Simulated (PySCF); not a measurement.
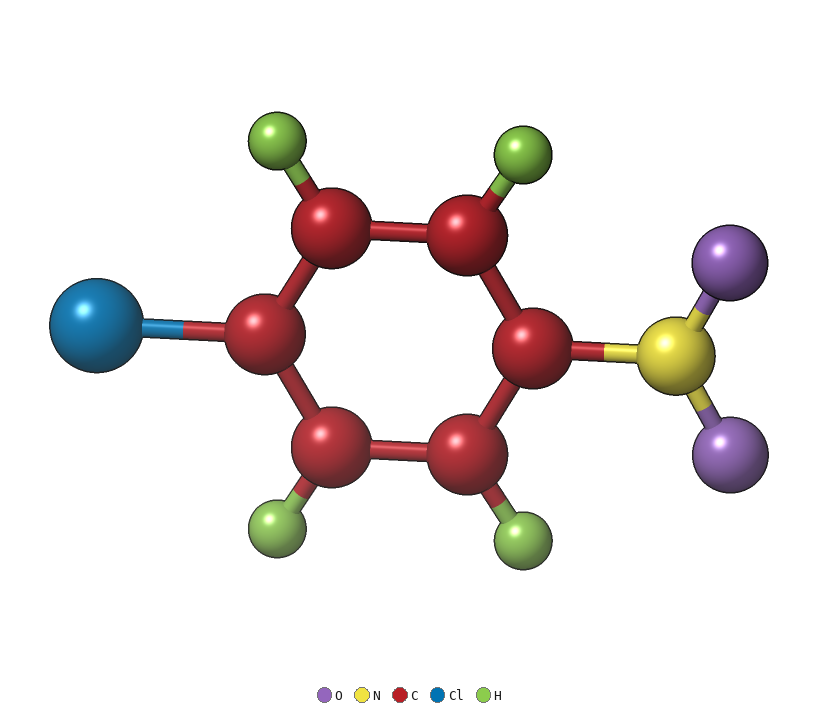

Ball-and-stick drawing of a structure. Every bond is drawn as one stick, whatever its order.

Computed geometry: PBE0-D3(BJ)/def2-SVP optimisation. No frequency run is at hand to confirm it as a minimum.

> Which formula does it have?

C6H4ClNO2, 14 atoms: 6 carbon, 4 hydrogen, 1 chlorine, 1 nitrogen and 2 oxygen.

> How many bonds of each kind are drawn?

6 C–C, 4 C–H, 2 N–O, 1 C–N, 1 C–Cl.

> Describe its rings.

Independent rings (smallest set): 1 of 6 members, 1 of them aromatic.

> Write the SMILES.

O=[N+]([O-])c1ccc(Cl)cc1

Run time: the PBE0-D3(BJ)/def2-SVP geometry optimisation behind this (14 atoms in its input) took 95 s on one thread (processor not recorded).
